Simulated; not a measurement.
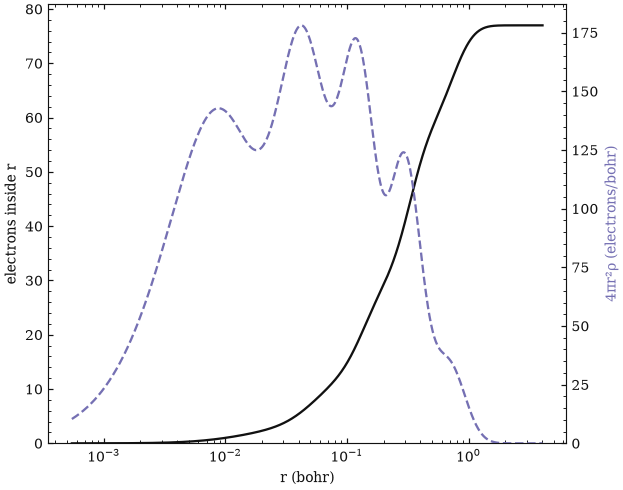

The uranium ion U¹⁵⁺; electrons: [Xe] 4f14 5d9 (5d3/2: 4, 5d5/2: 5). Method: Dirac Kohn-Sham, BLYP, spin-unpolarised, spherical densities, point nucleus; computed with the in-house radial solver.

The plot shows the number of electrons inside radius r (solid) and the radial density 4πr²ρ (dashed).

What does the plot show?

The count levels off at 77 electrons. Half of them lie within 0.282 bohr, 90 % within 0.802 bohr and 99 % within 1.26 bohr. The radial density has minima at 0.0180, 0.0743 and 0.209 bohr, where the count stands at 2.1, 10.9 and 30.1; these part the shells that the density resolves.

The run behind this took 0.18 s of wall time on one thread (processor not recorded).
